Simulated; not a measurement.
# F on Ag(110): the work function

The potential energy of an electron, averaged over planes parallel to the surface, for a clean slab of Ag(110) and one with F on its upper face (r²SCAN). Zero is each slab's Fermi level.

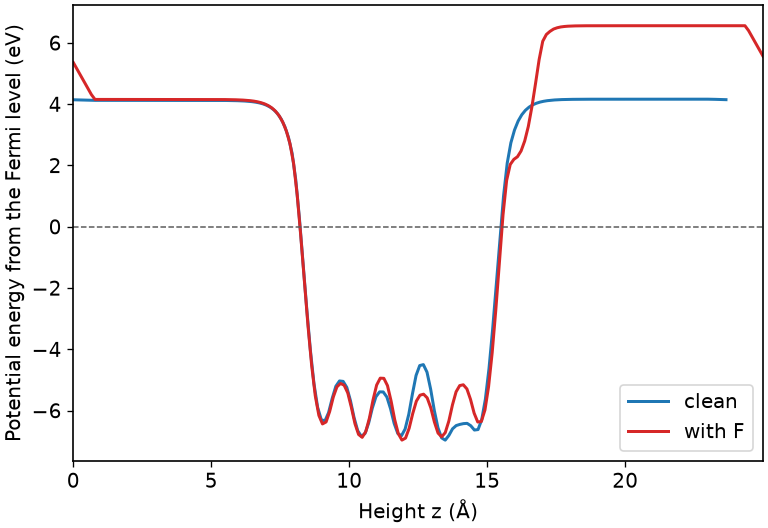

There is one F atom to 23.7 Å² of surface. F raises the work function of the covered face from 4.16 to 6.56 eV; the bare lower face of the same slab stays at 4.16 eV. A rise means that the layer carries a dipole with its negative end outwards, of 0.31 e Å for each adsorbate. The slopes at the cell's edges are the counter-step of the dipole correction.

Unless a measurement is named, the values are calculated.

Run times and hardware (r2SCAN, cutoff 500 eV), all on 4 threads of Arm Neoverse V1, shared host:

| run | formula | atoms | k-mesh | wall time |
| --- | --- | --- | --- | --- |
| relaxation of atoms | Ag | 5 | 7×10×1 | 80 s |
| relaxation of atoms and DOS | Ag10F | 22 | 4×5×1 | 16 min |
